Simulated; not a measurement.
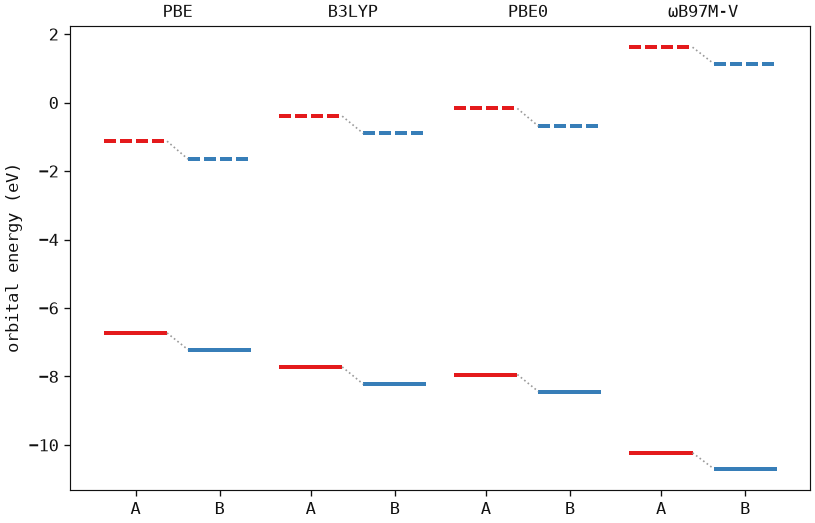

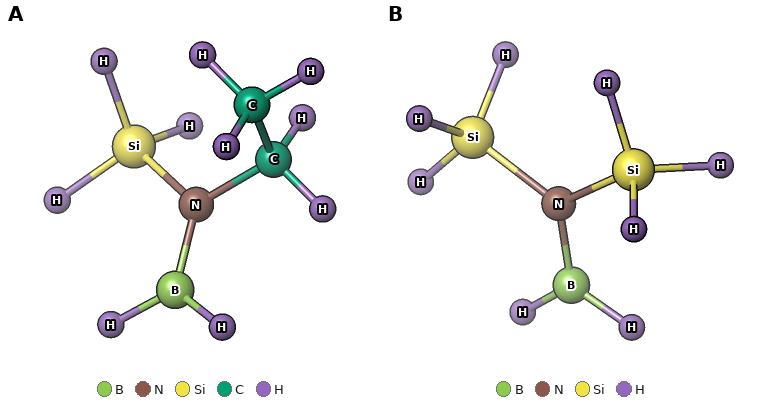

One change: A, C₂H₁₀BNSi (SMILES BN([SiH3])CC), becomes B, BSi₂NH₈ (SMILES BN([SiH3])[SiH3]). C₂H₅ on N is replaced by SiH₃. HOMO (solid) and LUMO (dashed) computed in def2-TZVPP at PBE0-D4/def2-TZVP geometries, both minima by their frequencies, gas phase. Empty levels above zero depend strongly on the basis.

What does the change do to HOMO and LUMO?

Answer. PBE: the HOMO falls by 0.49 eV, the LUMO falls by 0.53 eV, and the separation goes from 5.60 to 5.57 eV. B3LYP: the HOMO falls by 0.50 eV, the LUMO falls by 0.50 eV, and the separation goes from 7.32 to 7.32 eV. PBE0: the HOMO falls by 0.50 eV, the LUMO falls by 0.52 eV, and the separation goes from 7.77 to 7.75 eV. ωB97M-V: the HOMO falls by 0.46 eV, the LUMO falls by 0.48 eV, and the separation goes from 11.85 to 11.83 eV.

Do the functionals agree on the effect?

Answer. They agree on the direction for both levels; the HOMO shift lies between −0.50 and −0.46 eV and the LUMO shift between −0.53 and −0.48 eV, while the separations themselves differ by up to 6.3 eV between functionals.

Known limits of this run: one conformer of each flexible molecule.
